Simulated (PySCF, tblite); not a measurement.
**C₃H₁₃Ge₂NSi: geometry, infrared bands and NMR shifts**

Wanted: the infrared bands and NMR shifts of C₃H₁₃Ge₂NSi (`C=[CH][Ge@H]([NH]C)[GeH2][SiH3]`), by calculation.

Programs: tblite 0.8.0 and PySCF 2.14.0, with density-fitted response routines of our own. Each step states its level of theory. These are calculated values for one molecule in the gas phase, unless marked as measured. Atoms count from 0, in the outputs and in this text.

## (1) Starting geometry

20 atoms, charge 0, multiplicity 1; geometry from: force field or distance geometry start.

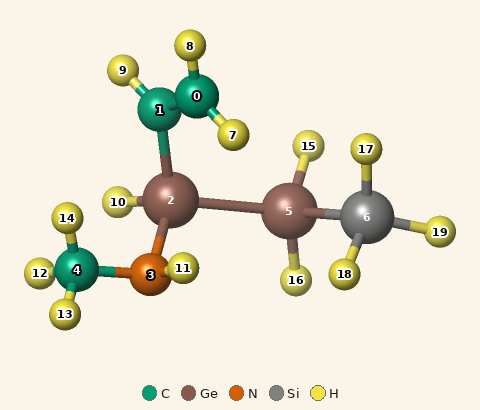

As it starts; carbon teal, germanium brown, nitrogen orange, silicon grey, hydrogen yellow, atoms numbered.

## (2) Geometry optimisation with GFN2-xTB

What the job is given:

```
{"job": {"kind": "relax", "xc": "GFN2-xTB", "basis": "xTB"}, "charge": 0, "multiplicity": 1}
C     -1.326900     1.438500     1.056500
C     -1.560800     1.114100    -0.223600
Ge    -0.412000    -0.160500    -1.111900
N     -0.375400    -1.762900    -0.176200
C     -1.719400    -2.340000    -0.119300
Ge     1.791600     0.724900    -1.273400
Si     2.688900     0.934300     0.849000
H     -0.506400     1.007700     1.616200
H     -1.981300     2.150200     1.555000
H     -2.395400     1.545200    -0.746700
H     -0.969700    -0.408800    -2.545900
H     -0.097000    -1.543600     0.814500
H     -2.083300    -2.547400    -1.146500
H     -1.689500    -3.297900     0.429600
H     -2.428300    -1.641100     0.388600
H      1.755000     2.115600    -1.945000
H      2.675400    -0.241200    -2.098600
H      1.933900     1.941300     1.603100
H      2.593100    -0.359300     1.551300
H      4.102300     1.341500     0.760800
```

Launch:

```bash
> OMP_NUM_THREADS=1 python probes_run.py task.json out
```

This one command runs all jobs of the session in turn.

The program printed:

```text
step      E/eV     max force
  0    -585.11156    1.251
  1    -585.18791    0.961
  2    -585.23514    0.922
  3    -585.27011    0.462
  4    -585.29740    0.398
  5    -585.32184    0.345
  6    -585.33968    0.307
  7    -585.35840    0.291
  8    -585.37483    0.271
  9    -585.38596    0.206
 10    -585.39167    0.128
 11    -585.39526    0.128
 12    -585.39901    0.135
 13    -585.40317    0.173
 14    -585.40702    0.141
 15    -585.40988    0.141
 16    -585.41177    0.117
 17    -585.41315    0.091
 18    -585.41447    0.094
 19    -585.41590    0.097
 20    -585.41747    0.095
 21    -585.41923    0.107
 22    -585.42139    0.148
 23    -585.42408    0.169
 24    -585.42705    0.131
 25    -585.42970    0.113
 26    -585.43178    0.092
 27    -585.43358    0.114
 28    -585.43533    0.123
 29    -585.43706    0.096
 30    -585.43879    0.108
 31    -585.44065    0.109
 32    -585.44287    0.159
 33    -585.44539    0.179
 34    -585.44771    0.148
 35    -585.44934    0.094
 36    -585.45034    0.073
 37    -585.45110    0.075
 38    -585.45187    0.093
 39    -585.45262    0.085
 40    -585.45330    0.060
 41    -585.45387    0.057
 42    -585.45438    0.065
 43    -585.45486    0.069
 44    -585.45530    0.061
 45    -585.45568    0.047
 46    -585.45608    0.049
 47    -585.45650    0.083
 48    -585.45718    0.103
 49    -585.45797    0.083
 50    -585.45877    0.083
 51    -585.45944    0.076
 52    -585.46009    0.074
 53    -585.46085    0.081
 54    -585.46166    0.065
 55    -585.46226    0.058
 56    -585.46252    0.053
 57    -585.46277    0.030
 58    -585.46294    0.029
 59    -585.46318    0.044
 60    -585.46340    0.045
 61    -585.46362    0.036
 62    -585.46378    0.032
 63    -585.46393    0.032
 64    -585.46410    0.045
 65    -585.46429    0.044
 66    -585.46444    0.036
 67    -585.46454    0.024
 68    -585.46463    0.032
 69    -585.46474    0.044
 70    -585.46489    0.041
 71    -585.46502    0.028
 72    -585.46511    0.020
 73    -585.46517    0.018
 74    -585.46523    0.023
 75    -585.46531    0.029
 76    -585.46540    0.025
 77    -585.46548    0.019
 78    -585.46553    0.016
 79    -585.46558    0.017
 80    -585.46562    0.019
 81    -585.46566    0.015
 82    -585.46569    0.013
 83    -585.46572    0.015
 84    -585.46576    0.016
 85    -585.46580    0.015
 86    -585.46584    0.015
 87    -585.46587    0.016
 88    -585.46591    0.017
 89    -585.46597    0.021
 90    -585.46609    0.029
 91    -585.46627    0.036
 92    -585.46644    0.031
 93    -585.46656    0.030
 94    -585.46668    0.031
 95    -585.46687    0.041
 96    -585.46718    0.049
 97    -585.46759    0.047
 98    -585.46798    0.041
 99    -585.46822    0.067
100    -585.46833    0.060
101    -585.46874    0.048
102    -585.46919    0.064
103    -585.46969    0.059
104    -585.47026    0.062
105    -585.47069    0.042
106    -585.47053    0.113
107    -585.47114    0.037
108    -585.47131    0.028
109    -585.47171    0.078
110    -585.47197    0.027
111    -585.47211    0.023
112    -585.47250    0.029
113    -585.47272    0.038
114    -585.47306    0.047
115    -585.47331    0.039
116    -585.47351    0.052
117    -585.47372    0.059
118    -585.47398    0.052
119    -585.47446    0.041
120    -585.47465    0.028
121    -585.47478    0.026
122    -585.47489    0.026
123    -585.47501    0.025
124    -585.47522    0.045
125    -585.47547    0.039
126    -585.47577    0.040
127    -585.47612    0.040
128    -585.47659    0.049
129    -585.47704    0.077
130    -585.47751    0.120
131    -585.47813    0.062
132    -585.47858    0.035
133    -585.47892    0.045
134    -585.47930    0.048
135    -585.47965    0.044
136    -585.47998    0.042
137    -585.48037    0.051
138    -585.48085    0.047
139    -585.48143    0.037
140    -585.48162    0.043
141    -585.48187    0.043
142    -585.48206    0.036
143    -585.48231    0.038
144    -585.48257    0.036
145    -585.48278    0.039
146    -585.48297    0.045
147    -585.48315    0.041
148    -585.48338    0.028
149    -585.48351    0.030
150    -585.48364    0.029
151    -585.48377    0.039
152    -585.48393    0.038
153    -585.48411    0.030
154    -585.48425    0.028
155    -585.48436    0.027
156    -585.48446    0.025
157    -585.48461    0.038
158    -585.48479    0.047
159    -585.48496    0.032
160    -585.48505    0.017
161    -585.48512    0.016
162    -585.48519    0.025
163    -585.48527    0.038
164    -585.48534    0.021
165    -585.48539    0.021
166    -585.48542    0.012
167    -585.48545    0.011
168    -585.48548    0.011
169    -585.48551    0.009
```

Along the way: (not every step is listed)

```csv
step,energy from step 0 (eV),largest force (eV/Å)
0,0.0000,1.2514
1,-0.0763,0.9612
2,-0.1236,0.9224
3,-0.1585,0.4616
4,-0.1858,0.3977
5,-0.2103,0.3452
6,-0.2281,0.3069
7,-0.2468,0.2907
8,-0.2633,0.2714
23,-0.3125,0.1686
38,-0.3403,0.0927
53,-0.3493,0.0814
68,-0.3531,0.0319
83,-0.3542,0.0154
98,-0.3564,0.0408
113,-0.3612,0.0383
128,-0.3650,0.0486
143,-0.3707,0.0377
158,-0.3732,0.0465
164,-0.3738,0.0215
165,-0.3738,0.0205
166,-0.3739,0.0122
167,-0.3739,0.0108
168,-0.3739,0.0114
169,-0.3739,0.0088
```

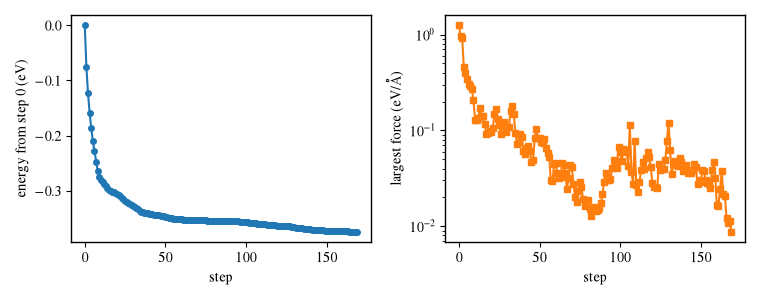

Energy and force, step by step.

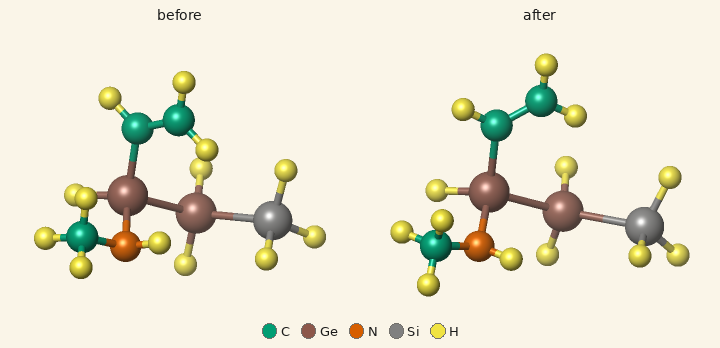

Before and after, at one scale.

Close pairs (by a distance rule), those that changed most:

| bond | before (Å) | after (Å) | change (Å) |
| --- | --- | --- | --- |
| C1–Ge2 | 1.932 | 1.978 | +0.046 |
| N3–H11 | 1.052 | 1.012 | -0.040 |
| Ge5–Si6 | 2.314 | 2.349 | +0.036 |
| Ge5–H16 | 1.548 | 1.514 | -0.034 |
| Ge2–H10 | 1.559 | 1.526 | -0.033 |
| Ge5–H15 | 1.545 | 1.518 | -0.027 |
| Ge2–Ge5 | 2.380 | 2.406 | +0.026 |
| C4–H14 | 1.118 | 1.096 | -0.021 |

The end geometry stands in the next job.

## (3) Vibrational analysis with GFN2-xTB

What the job is given:

```
{"job": {"kind": "ir", "xc": "GFN2-xTB", "basis": "xTB"}, "charge": 0, "multiplicity": 1}
C     -1.367376     2.028025     0.745436
C     -1.782495     1.057925    -0.050134
Ge    -0.525526    -0.126403    -1.014652
N     -0.510276    -1.831673    -0.334071
C     -1.733782    -2.607100    -0.268644
Ge     1.724768     0.724204    -0.975187
Si     2.931573     0.898955     1.033038
H     -0.311147     2.232954     0.869610
H     -2.037771     2.670488     1.298235
H     -2.845117     0.876894    -0.156965
H     -1.132939    -0.377814    -2.391400
H      0.019074    -1.946020     0.520790
H     -2.274184    -2.469327    -1.204409
H     -1.498897    -3.667682    -0.157116
H     -2.395243    -2.310260     0.553714
H      1.655381     2.077116    -1.659532
H      2.506602    -0.043654    -2.019385
H      2.543689     2.114354     1.754564
H      2.656491    -0.245679     1.906650
H      4.372026     0.955375     0.787031
```

The program printed:

```text
mode    cm-1     km/mol
  1     -19.6      0.03
  2      31.0      0.14
  3      45.1      0.62
  4      52.0      0.25
  5      66.8      0.90
  6      81.2      2.66
  7      98.7      1.08
  8     142.3      2.19
  9     195.3      6.49
 10     216.2      2.47
 11     248.7     19.49
 12     272.3      4.02
 13     303.0     14.48
 14     363.4      5.55
 15     449.3      6.81
 16     458.1      7.96
 17     462.9     43.91
 18     492.6     94.41
 19     524.2     84.01
 20     578.3    535.38
 21     610.2    413.24
 22     610.8      0.55
 23     656.6     21.10
 24     709.0     87.04
 25     781.6    435.41
 26     787.2    192.72
 27     788.9    129.85
 28     888.1    213.72
 29     909.5     25.97
 30     978.5     16.77
 31    1018.4     12.79
 32    1047.6     47.79
 33    1093.9     45.63
 34    1114.9     25.46
 35    1231.4      6.82
 36    1333.8     31.83
 37    1406.2      1.16
 38    1419.8      6.61
 39    1490.1      4.98
 40    1502.9      3.02
 41    1656.2      3.52
 42    1809.9    603.62
 43    1845.7    366.21
 44    1916.6    551.26
 45    2228.2    187.46
 46    2231.5    341.38
 47    2259.6    312.50
 48    2890.3     70.38
 49    2964.2     74.58
 50    3001.6     22.59
 51    3014.5     59.49
 52    3024.2     42.85
 53    3061.6     79.49
 54    3384.8     17.55
```

The strongest bands and the atoms that carry them (share of the mass-weighted mode):

```
cm⁻¹  km/mol                         atoms
 578   535.4            H10 51 %, H11 17 %
 610   413.2  H15 33 %, H16 26 %, H11 15 %
 782   435.4  H19 32 %, H18 30 %, H17 22 %
1810   603.6                      H10 98 %
1846   366.2            H15 65 %, H16 33 %
1917   551.3            H16 66 %, H15 33 %
2232   341.4            H17 76 %, H18 20 %
2260   312.5                      H19 96 %
```

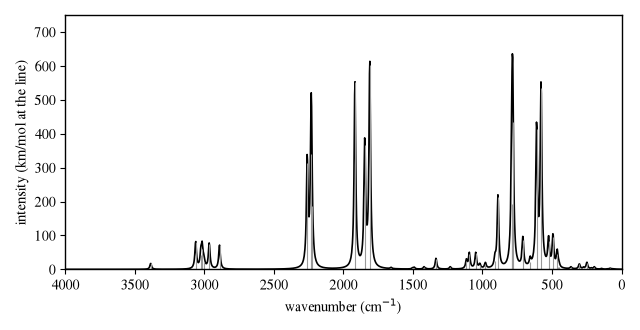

The infrared spectrum from these modes, unscaled. Lines are broadened to a width of 14 cm⁻¹ (Lorentzian).

## (4) Nuclear shieldings: PBE0/pcSseg-1

Same as in step 3 but for these lines:

```diff
@@ -1,2 +1,2 @@
-{"job": {"kind": "ir", "xc": "GFN2-xTB", "basis": "xTB"}, "charge": 0, "multiplicity": 1}
+{"job": {"kind": "nmr", "xc": "PBE0", "basis": "pcSseg-1"}, "charge": 0, "multiplicity": 1}
 C     -1.367376     2.028025     0.745436
```

With the program's defaults for keys left out, this is: GIAO PBE0/pcSseg-1 NMR shielding, non-relativistic, gas phase.

The program printed:

```text
coarse grid: 74040 points
cycle   1  E = -4618.9161520953  dE = -9.746e-01  |g| = 1.243e+00  |ddm| = 4.138e+00
cycle   2  E = -4618.8459317581  dE =  7.022e-02  |g| = 1.301e+00  |ddm| = 1.348e+00
cycle   3  E = -4619.0290703299  dE = -1.831e-01  |g| = 1.853e-01  |ddm| = 9.359e-01
cycle   4  E = -4619.0349893211  dE = -5.919e-03  |g| = 7.843e-02  |ddm| = 2.020e-01
cycle   5  E = -4619.0362004060  dE = -1.211e-03  |g| = 1.097e-02  |ddm| = 7.231e-02
cycle   6  E = -4619.0362326030  dE = -3.220e-05  |g| = 2.064e-03  |ddm| = 1.662e-02
cycle   7  E = -4619.0362340247  dE = -1.422e-06  |g| = 5.775e-04  |ddm| = 3.448e-03
final grid: 152456 points
cycle   8  E = -4619.0361958487  dE = -4.706e-08  |g| = 8.554e-04  |ddm| = 2.960e-03
cycle   9  E = -4619.0361955015  dE =  3.473e-07  |g| = 1.457e-03  |ddm| = 2.065e-03
cycle  10  E = -4619.0361960431  dE = -5.417e-07  |g| = 1.154e-04  |ddm| = 1.229e-03
cycle  11  E = -4619.0361960467  dE = -3.540e-09  |g| = 1.992e-05  |ddm| = 1.191e-04
cycle  12  E = -4619.0361960467  dE = -5.639e-11  |g| = 5.431e-06  |ddm| = 1.820e-05
converged SCF energy = -4619.0361960467

GIAO shielding tensors (ppm)
atom      isotropic    diamagn.    paramagn.     s11        s22        s33       span
  0 C       46.633     257.322    -210.689    -73.480     55.287    158.090    231.570
  1 C       36.305     263.309    -227.004    -84.145     21.883    171.177    255.322
  2 Ge    1352.680    2757.464   -1404.784   1249.115   1355.950   1452.974    203.860
  3 N      238.671     328.110     -89.439    214.735    242.542    258.737     44.003
  4 C      149.809     242.411     -92.602    126.753    135.885    186.789     60.037
  5 Ge    1742.136    2758.308   -1016.171   1725.717   1737.943   1762.749     37.032
  6 Si     458.137     880.152    -422.016    444.174    457.376    472.859     28.685
  7 H       25.870      35.214      -9.344     23.000     23.732     30.877      7.878
  8 H       25.316      29.587      -4.271     23.056     23.995     28.897      5.841
  9 H       24.595      32.294      -7.699     22.020     23.624     28.142      6.123
 10 H       26.540      30.759      -4.219     20.745     21.194     37.681     16.937
 11 H       32.009      37.753      -5.743     20.994     33.525     41.509     20.515
 12 H       29.096      28.987       0.109     24.810     26.809     35.667     10.857
 13 H       28.615      27.281       1.335     22.964     25.974     36.909     13.945
 14 H       28.741      29.315      -0.574     22.961     26.826     36.436     13.475
 15 H       28.534      30.246      -1.711     21.713     22.867     41.023     19.310
 16 H       28.448      30.109      -1.661     21.137     23.066     41.141     20.004
 17 H       27.959      28.757      -0.798     23.877     25.988     34.011     10.134
 18 H       28.082      29.339      -1.257     23.602     27.010     33.635     10.034
 19 H       27.923      28.158      -0.235     23.652     25.220     34.896     11.244
```

It took 1.8 min on 1 thread of Arm Neoverse N1, shared host; peak memory 1.1 GiB.

The references, computed at this level on geometries of the same kind, shield at (ppm): 1H TMS 31.72, 13C TMS 186.9, 29Si TMS 349.2, 15N NH3 267.7, 73Ge GeMe4 1331. Their shielding less the atom's gives the shift. The references are single molecules in the gas phase, so shifts against H2O, NH3, PH3, H3PO4 or CFCl3 are not on the usual liquid scales and can be off by tens of ppm. Atoms listed in one row are averaged.

```
        atoms                                 environment  σ (ppm)  δ (ppm)
           C1                                   alkene CH     36.3    150.6
           C0                        terminal =CH2 carbon     46.6    140.3
           C4                   methyl carbon bonded to N    149.8     37.1
           H9                    hydrogen on an alkene CH    24.60     7.12
           H8          hydrogen on a terminal =CH2 carbon    25.32     6.40
           H7          hydrogen on a terminal =CH2 carbon    25.87     5.85
          H10  hydrogen on a germanium bonded to C, Ge, N    26.54     5.18
H17, H18, H19          hydrogen on a silicon bonded to Ge    27.99     3.73
          H16    hydrogen on a germanium bonded to Ge, Si    28.45     3.27
          H15    hydrogen on a germanium bonded to Ge, Si    28.53     3.18
H12, H13, H14     hydrogen on a methyl carbon bonded to N    28.82     2.90
          H11      hydrogen on a nitrogen bonded to C, Ge    32.01    -0.29
          Ge2             germanium bonded to C, Ge, N, H     1353      -22
          Ge5             germanium bonded to Ge, Si, 2 H     1742     -411
           N3                 nitrogen bonded to C, Ge, H    238.7     29.1
          Si6                   silicon bonded to Ge, 3 H    458.1   -109.0
```

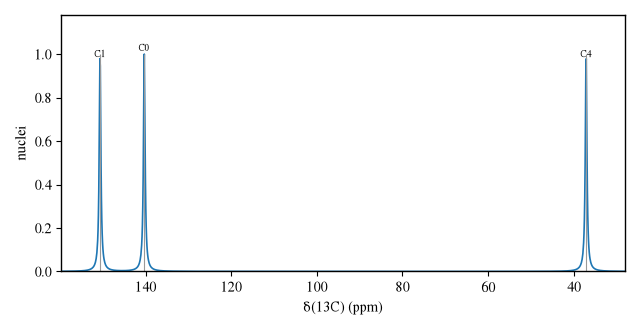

13C lines at the computed shifts, without couplings. Lines are broadened to a width of 0.45 ppm (Lorentzian).

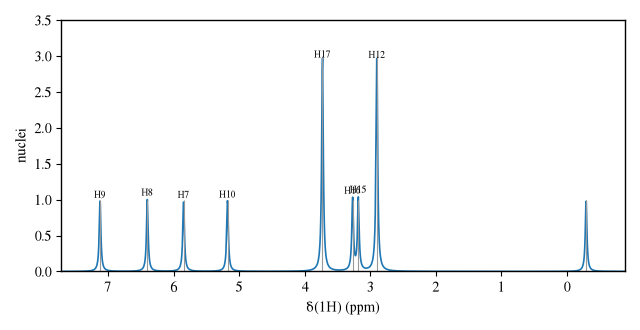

1H lines at the computed shifts, without couplings. Lines are broadened to a width of 0.03 ppm (Lorentzian).

Charges from the same density, by scheme (e):

```csv
atoms,Mulliken,IAO,Hirshfeld,ESP fit
C0,-0.14,-0.28,-0.10,-0.34
C1,-0.51,-0.39,-0.14,-0.24
Ge2,0.66,0.66,0.32,0.35
N3,-0.74,-0.63,-0.26,-0.66
C4,-0.10,-0.30,-0.08,-0.12
Ge5,-0.31,0.04,0.14,-0.14
Si6,0.39,0.33,0.22,0.34
```

Mulliken charges:

C0 -0.14; C1 -0.51; Ge2 0.66; N3 -0.74; C4 -0.10; Ge5 -0.31; Si6 0.39; H7 0.13; H8 0.12; H9 0.11; H10 -0.01; H11 0.18; H12 0.11; H13 0.11; H14 0.10; H15 0.03; H16 0.04; H17 -0.07; H18 -0.07; H19 -0.06

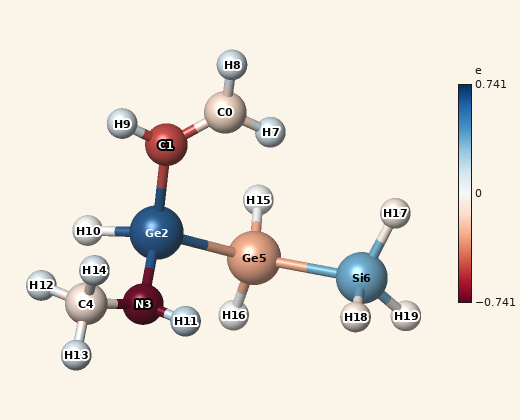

Mulliken charges, as colours on the atoms.

Mayer bond orders: C0–C1 1.96, C1–Ge2 0.82, Ge2–N3 0.90, N3–C4 0.98, Ge2–Ge5 0.93, Ge5–Si6 0.89.

## (5) Outcome

```
                                                              quantity                                                      value
                             strongest single infrared mode (GFN2-xTB)                                      1810 cm⁻¹, 604 km/mol
                                          zero-point energy (GFN2-xTB)                                              86.8 kcal/mol
                                13C shifts against TMS (PBE0/pcSseg-1)                                     150.6, 140.3, 37.1 ppm
1H shifts against TMS (PBE0/pcSseg-1, means over atoms taken as alike)  7.12, 6.40, 5.85, 5.18, 3.73, 3.27, 3.18, 2.90, -0.29 ppm
                             73Ge shifts against GeMe4 (PBE0/pcSseg-1)                                              -22, -411 ppm
                                15N shifts against NH3 (PBE0/pcSseg-1)                                                   29.1 ppm
                               29Si shifts against TMS (PBE0/pcSseg-1)                                                 -109.0 ppm
```

What this shows: Relaxing lowered the energy by 0.374 eV in 169 steps; the close pair that moved most is C1–Ge2, from 1.932 to 1.978 Å. The lowest mode is slightly imaginary (20i cm⁻¹), a soft motion within the noise of the Hessian, so the minimum is not strictly shown. The strongest single mode, at 1810 cm⁻¹, moves mainly H10. Unscaled tight-binding wavenumbers are off by several per cent, some by more. Its intensities can rank the bands wrongly. The most deshielded carbon is C1 (alkene CH), at 150.6 ppm: an sp2 carbon of a C=C bond. The most deshielded hydrogen is H9 (hydrogen on an alkene CH), at 7.12 ppm: attached to an sp2 carbon and in the plane of the double bond. At PBE0/pcSseg-1: The largest span, 255 ppm, is at C1, where the paramagnetic term is -227 ppm. Spin-orbit coupling is left out, which matters for shieldings and couplings at and beside the heavy atoms.
